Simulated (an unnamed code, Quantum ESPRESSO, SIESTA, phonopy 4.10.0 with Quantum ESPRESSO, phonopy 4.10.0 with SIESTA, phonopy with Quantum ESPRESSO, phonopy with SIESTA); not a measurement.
# CsNa (Pm-3m): converging finite-displacement phonons

Wanted: convergence of finite-displacement phonons of CsNa (Pm-3m).

Main program and level: Quantum ESPRESSO 7.5; DFT LDA, plane waves, GBRV ultrasoft pseudopotentials (first level).

The structure was built from a prototype and need not be the compound's stable phase.

### 1. The starting structure

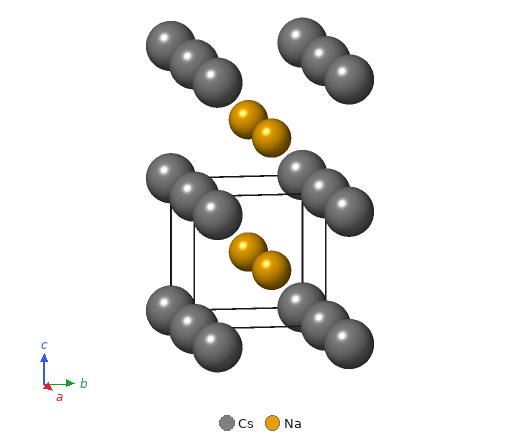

The cell as given, slightly off an axis (caesium grey, sodium orange). 2×1×2 cells are drawn. Some periodic images of atoms are drawn too.

### 2. A probe with smearing

A cheap run with smearing and empty bands tells whether the crystal has a gap, which sets the smearing width and the k meshes later on.

This step: DFT LDA, scalar-relativistic, plane waves, PAW; PAW set soft_1 (unnamed code).

Contents of input.yaml:

```yaml
crystal:
  lattice:
    - [4.49449, 0.0, 0.0]
    - [0.0, 4.49449, 0.0]
    - [0.0, 0.0, 4.49449]
  atoms:
    - { symbol: Cs, position: [0.0, 0.0, 0.0] }
    - { symbol: Na, position: [0.5, 0.5, 0.5] }
kpoints:
  mp_grid: { grid: [4, 4, 4] }
hamiltonian:
  xc: lda
  pseudopotentials: { kind: paw, paw: { folder: soft_1 }, xc_functional: pbe }
scf:
  occupations: { method: gaussian, width: 0.1 }
output:
  forces: true
  stress: true
  eigenvalues: true
```

Launch:

```sh
$ dft run input.yaml --threads 2 --pin off --max-ram 5120MiB --backend cpu --events-out ev --progress --plain --runs-dir out
```

Numbers of over 12 decimals in the logs are rounded to 6 here.

The program printed:

```text
Engine: dft, aarch64-unknown-linux-gnu
Pseudopotentials: kind: paw
Pseudopotential: Cs, paw, valence charge 9, recommended cutoff 420 eV (normal), soft_1/Cs.paw
Pseudopotential: Na, paw, valence charge 9, recommended cutoff 420 eV (normal), soft_1/Na.paw
Functional definition: SPW92
  exchange = slater_x
  correlation = pw_c
Crystal: 2 atoms, lattice volume = 90.791 Å³
Basis set: ecut = 420 eV, 1791 PW (Γ)
Bands: 13, of which v1, the nominal top of the filled ones, is band 9 counted from 1 (8 counted from 0)
Symmetry: 48 space group operations
Space group: Pm-3m (ITA 221), of the structure as read, at distance tolerance 4.5e-5 Å
k-points: 10 of 64
Non-local potential: Cs, projectors of the file, l = 0: 3, l = 1: 2, l = 2: 2, l = 3: 2
Non-local potential: Na, projectors of the file, l = 0: 3, l = 1: 2, l = 2: 1
PAW form: soft (Blöchl's): semilocal exchange-correlation on the pseudo side does not see the compensation charge
[...]
E_ewald      = -944.422480
  E_core_change = 0.411450  (= ΣΔE_core)
  E_smearing   = -0.004343  (= −TS)
  E_closure    = -0.000000  (closes the sum)
  Σ components = -6971.395926   (vs F -6971.395926, Δ=0.00e0)
--- Forces (eV/Å), atoms counted from 1 ---
  atom   1  Cs    -0.00000000     0.00000000     0.00000000
  atom   2  Na     0.00000000    -0.00000000     0.00000000
  max |Σ_I F_I| component: 7.31e-29 eV/Å
--- Stress (GPa, compression-positive) ---
        1.678721      -0.000000       0.000000
        0.000000       1.678721       0.000000
        0.000000       0.000000       1.678721
  P = ⅓ Tr σ = 1.6787 GPa (16.787 kbar)
--- Band table (eV; the first three rows and the last of 10) ---
  k-point 0: bands = [... 5 lower, -5.5070, -5.5070, -5.5070, 1.8094, 5.5975, 5.5975, 9.3980, 9.3980]
  k-point 1: bands = [... 5 lower, -5.7698, -5.4837, -5.4837, 2.4847, 5.5413, 5.9157, 7.9567, 7.9567]
  k-point 2: bands = [... 5 lower, -6.0080, -5.4600, -5.4600, 3.7807, 4.3057, 6.3881, 7.3239, 7.3239]
  k-point 9: bands = [... 5 lower, -5.8459, -5.8459, -5.8459, 4.7576, 4.7576, 4.7576, 6.8435, 9.2423]
[key lines of the parts left out:]
SCF converged after 6 iterations
Free energy (F): -6971.395926 eV
Fermi energy:    4.294442 eV
```

It took 0.94 s on 2 threads of Arm Neoverse V2, shared host; peak memory 0.28 GiB.

Numbers from this step:

* pressure: 1.679 GPa
* volume per atom: 45.40 Å³
* gap on the k-mesh: 0 eV

No gap opens on this mesh, so smearing is kept; the start stands at 1.7 GPa.

### 3. The level's own cell, Quantum ESPRESSO LDA

A level has its own equilibrium cell, which is sought here; levels that aren't relaxed below take the first one's cell. Plane waves with GBRV ultrasoft potentials: the basis doesn't move with the atoms and converges with the cutoff.

This step: DFT LDA, plane waves, GBRV ultrasoft pseudopotentials (Quantum ESPRESSO 7.5).

Contents of relax.py:

```python
import os
import numpy as np
from ase.io import read, write
from ase.calculators.espresso import Espresso, EspressoProfile
from ase.constraints import FixSymmetry
from ase.optimize import BFGS
from ase.filters import FrechetCellFilter

def calculator(label):
    return Espresso(profile=EspressoProfile(command='mpirun -n 2 pw.x -nk 2', pseudo_dir=os.path.abspath('pseudo')), directory=label,
                    pseudopotentials={'Cs': 'Cs.upf', 'Na': 'Na.upf'}, kpts=(10, 10, 10),
                    input_data=dict(ecutwfc=61.0, ecutrho=366.0, occupations='smearing', smearing='fd', degauss=0.00735, conv_thr=1e-10,
                                    mixing_beta=0.7, electron_maxstep=200, tprnfor=True, tstress=True))

atoms = read('POSCAR')
atoms.set_constraint(FixSymmetry(atoms, symprec=1e-3))
atoms.calc = calculator('relax')
opt = BFGS(FrechetCellFilter(atoms), trajectory='relax.traj')
if not opt.run(fmax=0.002, steps=80):
    raise RuntimeError('relaxation not converged')
print('cell', atoms.cell.cellpar().round(4), 'volume per atom', round(atoms.get_volume() / len(atoms), 4))
```

Contents of POSCAR:

```
Cs Na
 1.0000000000000000
     4.4944899999999999    0.0000000000000000    0.0000000000000000
     0.0000000000000000    4.4944899999999999    0.0000000000000000
     0.0000000000000000    0.0000000000000000    4.4944899999999999
 Cs  Na 
   1   1
Direct
  0.0000000000000000  0.0000000000000000  0.0000000000000000
  0.5000000000000000  0.5000000000000000  0.5000000000000000
```

Launch:

```sh
$ python relax.py
```

The program printed:

```text
[clock times left out]
Step          Energy          fmax
BFGS:    0    -2151.747346        0.517542
BFGS:    1    -2151.758589        0.493011
BFGS:    2    -2151.878789        0.057987
BFGS:    3    -2151.881001        0.009061
BFGS:    4    -2151.881070        0.000327
cell [ 4.9164  4.9164  4.9164 90.     90.     90.    ] volume per atom 59.4182
```

Relaxation path:

```csv
step,energy less that of the first step (eV),volume (Å³)
1,0.0000,90.79
2,-0.0112,91.80
3,-0.1314,114.72
4,-0.1337,118.18
5,-0.1337,118.84
```

```csv
"conventional cell, symmetrised",before,after,change
a (Å),4.494,4.916,+9.4 %
b (Å),4.494,4.916,+9.4 %
c (Å),4.494,4.916,+9.4 %
volume (Å³/atom),45.40,59.42,+30.9 %
```

Final coordinates:

```cif
data_structure
_symmetry_space_group_name_H-M 'P 1'
_symmetry_Int_Tables_number 1
_cell_length_a 4.9164
_cell_length_b 4.9164
_cell_length_c 4.9164
_cell_angle_alpha 90.000
_cell_angle_beta 90.000
_cell_angle_gamma 90.000
_cell_volume 118.84
loop_
_atom_site_label
_atom_site_type_symbol
_atom_site_fract_x
_atom_site_fract_y
_atom_site_fract_z
_atom_site_occupancy
Cs1 Cs 0.00000 0.00000 0.00000 1
Na2 Na 0.50000 0.50000 0.50000 1
```

Worked out from the results:

| Property | Result |
| --- | --- |
| volume per atom | 59.42 Å³ |

The cutoff is raised for this step, since the stress converges more slowly than the forces and a low one would shrink the cell.

### 4. Displaced cells, Quantum ESPRESSO LDA (own cell)

At the zone centre all cells move alike, so single atoms of the unit cell are moved, by 0.02 Å along the few directions that symmetry leaves unlike. A plane-wave run of another program serves as the yardstick of the series.

Contents of forces.py:

```python
import os
import numpy as np
from ase.io import read, write
from ase.calculators.espresso import Espresso, EspressoProfile
from glob import glob

def calculator(label):
    return Espresso(profile=EspressoProfile(command='mpirun -n 2 pw.x -nk 2', pseudo_dir=os.path.abspath('pseudo')), directory=label,
                    pseudopotentials={'Cs': 'Cs.upf', 'Na': 'Na.upf'}, kpts=(10, 10, 10),
                    input_data=dict(ecutwfc=45.0, ecutrho=270.0, occupations='smearing', smearing='fd', degauss=0.00735, conv_thr=1e-10,
                                    mixing_beta=0.7, electron_maxstep=200, tprnfor=True, tstress=False))

forces = []
for name in sorted(glob('POSCAR-*')):
    atoms = read(name, format='vasp')
    atoms.calc = calculator(name.replace('POSCAR', 'disp'))
    forces.append(atoms.get_forces())
    print(name, 'energy', round(atoms.get_potential_energy(), 6), 'eV  largest force', round(float(abs(forces[-1]).max()), 5), 'eV/A', flush=True)
np.save('forces.npy', np.array(forces))
```

Contents of POSCAR:

```
Cs Na
 1.0000000000000000
     4.9164284000000009    0.0000000000000000    0.0000000000000000
     0.0000000000000000    4.9164284000000009    0.0000000000000000
     0.0000000000000000    0.0000000000000000    4.9164284000000009
 Cs  Na 
   1   1
Direct
  0.0000000000000000  0.0000000000000000  0.0000000000000000
  0.5000000000000000  0.5000000000000000  0.5000000000000000
```

Contents of displace.py:

```python
import phonopy
from phonopy.interface.calculator import read_crystal_structure, write_supercells_with_displacements

cell, info = read_crystal_structure('POSCAR', interface_mode='vasp')
ph = phonopy.Phonopy(cell, supercell_matrix=[1, 1, 1], primitive_matrix='P')
ph.generate_displacements(distance=0.02)
write_supercells_with_displacements('vasp', ph.supercell, ph.supercells_with_displacements)
ph.save('phonopy_disp.yaml')
print(len(ph.supercells_with_displacements), 'displaced supercells of', len(ph.supercell), 'atoms')
```

Launch:

```sh
$ python displace.py
$ python forces.py
```

The program printed:

```text
POSCAR-001 energy -2151.878751 eV  largest force 0.01052 eV/A
POSCAR-002 energy -2151.878811 eV  largest force 0.01043 eV/A
```

The largest force component is 0.011 eV/Å. The forces are taken at 45 Ry, well under the cutoff of the relaxation, so they carry a larger basis error.

### 5. From forces to phonons, Quantum ESPRESSO LDA (own cell)

Forces over shifts give the constants, symmetry fills in the rest, and the drift of the forces is removed so that the acoustic modes vanish at Γ.

Contents of phonons.py:

```python
import numpy as np
import phonopy

ph = phonopy.load('phonopy_disp.yaml', produce_fc=False, is_nac=False)
f = np.load('forces.npy')
ph.forces = f - f.mean(axis=1, keepdims=True)
ph.produce_force_constants()
ph.symmetrize_force_constants()
ph.run_qpoints([[0, 0, 0]])
print('THz', np.round(ph.qpoints.frequencies[0], 3))
ph.set_irreps([0, 0, 0], degeneracy_tolerance=0.05)
ph.show_irreps()
```

Launch:

```sh
$ python phonons.py
```

The program printed:

```text
THz [0.    0.    0.    2.555 2.555 2.555]

-------------------------------
  Irreducible representations
-------------------------------
q-point: [0. 0. 0.]
Point group: m-3m
Point group at q-point: m-3m

Original rotation matrices:

     1         2         3         4         5         6
 --------  --------  --------  --------  --------  --------
  1  0  0  -1  0  0   0 -1  0   0  1  0  -1  0  0   1  0  0
  0  1  0   0 -1  0   1  0  0  -1  0  0   0 -1  0   0  1  0
  0  0  1   0  0 -1   0  0  1   0  0 -1   0  0  1   0  0 -1

     7         8         9        10        11        12
 --------  --------  --------  --------  --------  --------
  0  1  0   0 -1  0   1  0  0  -1  0  0   0 -1  0   0  1  0
 -1  0  0   1  0  0   0 -1  0   0  1  0  -1  0  0   1  0  0
  0  0  1   0  0 -1   0  0 -1   0  0  1   0  0 -1   0  0  1

    13        14        15        16        17        18
 --------  --------  --------  --------  --------  --------
 -1  0  0   1  0  0   0  1  0   0 -1  0   0  0  1   0  0 -1
  0  1  0   0 -1  0   1  0  0  -1  0  0   1  0  0  -1  0  0
  0  0 -1   0  0  1   0  0 -1   0  0  1   0  1  0   0 -1  0

    19        20        21        22        23        24
 --------  --------  --------  --------  --------  --------
  0  0  1   0  0 -1   0  0  1   0  0 -1   0  0  1   0  0 -1
  0 -1  0   0  1  0  -1  0  0   1  0  0   0  1  0   0 -1  0
  1  0  0  -1  0  0   0 -1  0   0  1  0  -1  0  0   1  0  0

    25        26        27        28        29        30
 --------  --------  --------  --------  --------  --------
  0  0 -1   0  0  1   0  0 -1   0  0  1   0  0 -1   0  0  1
  1  0  0  -1  0  0   0 -1  0   0  1  0  -1  0  0   1  0  0
  0 -1  0   0  1  0  -1  0  0   1  0  0   0  1  0   0 -1  0

    31        32        33        34        35        36
 --------  --------  --------  --------  --------  --------
  0  0 -1   0  0  1   0  1  0   0 -1  0   1  0  0  -1  0  0
[...]
37        38        39        40        41        42
 --------  --------  --------  --------  --------  --------
[...]
43        44        45        46        47        48
 --------  --------  --------  --------  --------  --------
[...]
Transformation matrix:

 1.000  0.000  0.000
 0.000  1.000  0.000
 0.000  0.000  1.000

Rotation matrices after transformation matrix:

     E         i        C4        S4       C4^2       sgh
 --------  --------  --------  --------  --------  --------
[...]
C4        S4       C4^2       sgh       C2        sgd
 --------  --------  --------  --------  --------  --------
[...]
C4^2       sgh       C2        sgd       C3        S6
 --------  --------  --------  --------  --------  --------
[...]
C2        sgd       C3        S6        C4        S4
 --------  --------  --------  --------  --------  --------
[...]
C3        S6        C2        sgd       C3        S6
 --------  --------  --------  --------  --------  --------
[...]
C4        S4        C3        S6        C4        S4
 --------  --------  --------  --------  --------  --------
[...]
0  1  0   0 -1  0   0  0  1   0  0 -1   0  0  1   0  0 -1
  1  0  0  -1  0  0   1  0  0  -1  0  0   0 -1  0   0  1  0

    C3        S6        C2        sgd       C3        S6
 --------  --------  --------  --------  --------  --------
  0 -1  0   0  1  0  -1  0  0   1  0  0   0 -1  0   0  1  0
  0  0  1   0  0 -1   0  0  1   0  0 -1   0  0 -1   0  0  1
 -1  0  0   1  0  0   0  1  0   0 -1  0   1  0  0  -1  0  0

    C2        sgd       C3        S6        C4        S4
 --------  --------  --------  --------  --------  --------
 -1  0  0   1  0  0   0  1  0   0 -1  0   1  0  0  -1  0  0
  0  0 -1   0  0  1   0  0 -1   0  0  1   0  0 -1   0  0  1
  0 -1  0   0  1  0  -1  0  0   1  0  0   0  1  0   0 -1  0

Character table:

  1 (  -0.000): T1u
    ( 3,   0.0) ( 3, 180.0) ( 1,   0.0) ( 1, 180.0) ( 1, 180.0) ( 1,   0.0)
    ( 1,   0.0) ( 1, 180.0) ( 1, 180.0) ( 1,   0.0) ( 1, 180.0) ( 1,   0.0)
    ( 1, 180.0) ( 1,   0.0) ( 1, 180.0) ( 1,   0.0) ( 0,   0.0) ( 0,   0.0)
    ( 1, 180.0) ( 1,   0.0) ( 0,   0.0) ( 0,   0.0) ( 1,   0.0) ( 1, 180.0)
    ( 0,   0.0) ( 0,   0.0) ( 1, 180.0) ( 1,   0.0) ( 0,   0.0) ( 0,   0.0)
    ( 1,   0.0) ( 1, 180.0) ( 0,   0.0) ( 0,   0.0) ( 1,   0.0) ( 1, 180.0)
    ( 0,   0.0) ( 0,   0.0) ( 1, 180.0) ( 1,   0.0) ( 0,   0.0) ( 0,   0.0)
    ( 1, 180.0) ( 1,   0.0) ( 0,   0.0) ( 0,   0.0) ( 1,   0.0) ( 1, 180.0)

  4 (   2.555): T1u
    ( 3,   0.0) ( 3, 180.0) ( 1,   0.0) ( 1, 180.0) ( 1, 180.0) ( 1,   0.0)
    ( 1,   0.0) ( 1, 180.0) ( 1, 180.0) ( 1,   0.0) ( 1, 180.0) ( 1,   0.0)
    ( 1, 180.0) ( 1,   0.0) ( 1, 180.0) ( 1,   0.0) ( 0,   0.0) ( 0,   0.0)
    ( 1, 180.0) ( 1,   0.0) ( 0,   0.0) ( 0,   0.0) ( 1,   0.0) ( 1, 180.0)
    ( 0,   0.0) ( 0,   0.0) ( 1, 180.0) ( 1,   0.0) ( 0,   0.0) ( 0,   0.0)
    ( 1,   0.0) ( 1, 180.0) ( 0,   0.0) ( 0,   0.0) ( 1,   0.0) ( 1, 180.0)
    ( 0,   0.0) ( 0,   0.0) ( 1, 180.0) ( 1,   0.0) ( 0,   0.0) ( 0,   0.0)
    ( 1, 180.0) ( 1,   0.0) ( 0,   0.0) ( 0,   0.0) ( 1,   0.0) ( 1, 180.0)
```

Worked out from the results:

- highest optical zone-centre mode (no LO-TO term): 85.23 cm⁻¹
- lowest optical zone-centre mode: 85.23 cm⁻¹

No LO-TO term; unit eigenvectors of the mass-weighted matrix. The modes at Γ (shares of kinetic energy by element, %):

```csv
mode,frequency (cm⁻¹),symmetry,Cs %,Na %
1,0.0,T1u,85,15
2,0.0,T1u,85,15
3,0.0,T1u,85,15
4,85.2,T1u,15,85
5,85.2,T1u,15,85
6,85.2,T1u,15,85
```

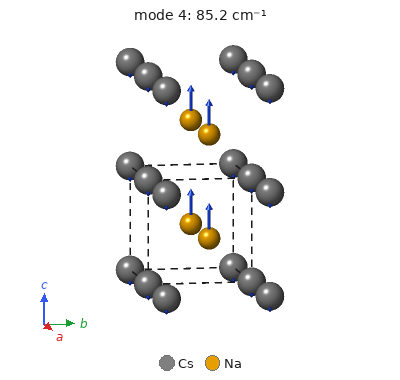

Displacement patterns of mode 4 at Γ; arrows are exaggerated. 2×1×2 cells are drawn. Some periodic images of atoms are drawn too.

The lowest optical mode at Γ lies at 85 cm⁻¹.

### 6. Displaced cells, basis TZP

Each added shell lets the density follow the moving atom better, at a higher cost. Strictly confined atomic orbitals (TZP) keep the basis small; forces then carry an error of the basis and a ripple from the real-space grid.

This step: DFT LDA, numerical atomic orbitals (TZP), PseudoDojo norm-conserving pseudopotentials converted to PSML (SIESTA 5.4.2).

Contents of forces.py:

```python
import os
import numpy as np
from ase.io import read, write
from ase.units import Rydberg
from ase.calculators.siesta import Siesta
from ase.calculators.siesta.parameters import Species
from glob import glob

def calculator(label):
    return Siesta(label='siesta', directory=label, command='mpirun -n 2 siesta < PREFIX.fdf > PREFIX.out', xc='PW92', basis_set='TZP',
                  energy_shift=0.005 * Rydberg, mesh_cutoff=800 * Rydberg, spin='non-polarized', pseudo_path=os.path.abspath('pseudo'), symlink_pseudos=True,
                  species=[Species(symbol=e, basis_set='TZP', pseudopotential=e + '.psml') for e in ['Cs', 'Na']],
                  fdf_arguments={'kgrid.MonkhorstPack': ['8 0 0 0.0', '0 8 0 0.0', '0 0 8 0.0'], 'SCF.DM.Tolerance': 1e-6, 'MaxSCFIterations': 200, 'SCF.MustConverge': True,
                                 'ElectronicTemperature': '0.1 eV', 'SCF.Mixer.Weight': 0.2, 'SCF.Mixer.History': 8, 'Diag.ParallelOverK': True,
                                 'Grid.CellSampling': ['0.5 0.5 0.0', '0.5 0.0 0.5', '0.0 0.5 0.5']})

forces = []
for name in sorted(glob('POSCAR-*')):
    atoms = read(name, format='vasp')
    atoms.calc = calculator(name.replace('POSCAR', 'disp'))
    forces.append(atoms.get_forces())
    print(name, 'energy', round(atoms.get_potential_energy(), 6), 'eV  largest force', round(float(abs(forces[-1]).max()), 5), 'eV/A', flush=True)
np.save('forces.npy', np.array(forces))
```

POSCAR is that of step 4.

displace.py is that of step 4.

Launch:

```sh
$ python displace.py
$ python forces.py
```

The program printed:

```text
POSCAR-001 energy -1878.103641 eV  largest force 0.01445 eV/A
POSCAR-002 energy -1878.10364 eV  largest force 0.01445 eV/A
```

The largest force component is 0.014 eV/Å.

### 7. From forces to phonons, basis TZP

phonons.py is that of step 5.

Launch:

```sh
$ python phonons.py
```

The program printed:

```text
THz [-0.     0.     0.     3.001  3.001  3.001]

-------------------------------
  Irreducible representations
-------------------------------
q-point: [0. 0. 0.]
Point group: m-3m
Point group at q-point: m-3m

Original rotation matrices:

     1         2         3         4         5         6
 --------  --------  --------  --------  --------  --------
  1  0  0  -1  0  0   0 -1  0   0  1  0  -1  0  0   1  0  0
  0  1  0   0 -1  0   1  0  0  -1  0  0   0 -1  0   0  1  0
  0  0  1   0  0 -1   0  0  1   0  0 -1   0  0  1   0  0 -1

     7         8         9        10        11        12
 --------  --------  --------  --------  --------  --------
[...]
13        14        15        16        17        18
 --------  --------  --------  --------  --------  --------
[...]
37        38        39        40        41        42
[...]
43        44        45        46        47        48
[...]
Transformation matrix:

 1.000  0.000  0.000
 0.000  1.000  0.000
 0.000  0.000  1.000

[...]
C4        S4       C4^2       sgh       C2        sgd
[...]
C4^2       sgh       C2        sgd       C3        S6
[...]
C2        sgd       C3        S6        C4        S4
[...]
C3        S6        C2        sgd       C3        S6
[...]
C4        S4        C3        S6        C4        S4
[...]
C3        S6        C2        sgd       C3        S6
 --------  --------  --------  --------  --------  --------
[...]
C2        sgd       C3        S6        C4        S4
 --------  --------  --------  --------  --------  --------
[...]
0  0 -1   0  0  1   0  0 -1   0  0  1   0  0 -1   0  0  1
  0 -1  0   0  1  0  -1  0  0   1  0  0   0  1  0   0 -1  0

Character table:

  1 (  -0.000): T1u
    ( 3,   0.0) ( 3, 180.0) ( 1,   0.0) ( 1, 180.0) ( 1, 180.0) ( 1,   0.0)
    ( 1,   0.0) ( 1, 180.0) ( 1, 180.0) ( 1,   0.0) ( 1, 180.0) ( 1,   0.0)
    ( 1, 180.0) ( 1,   0.0) ( 1, 180.0) ( 1,   0.0) ( 0,   0.0) ( 0,   0.0)
[...]
4 (   3.001): T1u
[...]
( 0,   0.0) ( 0,   0.0) ( 1, 180.0) ( 1,   0.0) ( 0,   0.0) ( 0,   0.0)
    ( 1, 180.0) ( 1,   0.0) ( 0,   0.0) ( 0,   0.0) ( 1,   0.0) ( 1, 180.0)
```

The highest optical mode goes from 85 cm⁻¹ in the first run to 100 cm⁻¹ in the same cell.

### 8. The two compared: Quantum ESPRESSO LDA GBRV ultrasoft 45 (own cell) and SIESTA LDA TZP

Both runs label their modes, so like is set beside like.

Numbers from this step:

| Item | Value |
| --- | --- |
| root-mean-square difference | 14.88 cm⁻¹ |
| largest difference | 14.88 cm⁻¹ |

Optical modes, paired by symmetry label. Frequencies side by side, by row:

```csv
q (reciprocal lattice),mode,Quantum ESPRESSO LDA GBRV ultrasoft 45 (own cell) (cm⁻¹),SIESTA LDA TZP (cm⁻¹)
0 0 0,4,85.23,100.1
0 0 0,5,85.23,100.1
0 0 0,6,85.23,100.1
```

The largest difference on the solved modes is 14.9 cm⁻¹, 17 % of the first level's highest frequency, on a mode that goes from 85 to 100 cm⁻¹.

(Part 1 of 3 ends here.)

[Host names and launcher messages were left out of these logs when they were recorded.]

[Logs are printed without paths, hosts, clocks, repeated set-up lines and the standing remarks that a program may print on its own settings, such as how far it seeks lower states.]

[Hosts, paths, dates, database ids (printed as entryN), source tags and the programs' standing remarks are cut or masked in the printed files.]
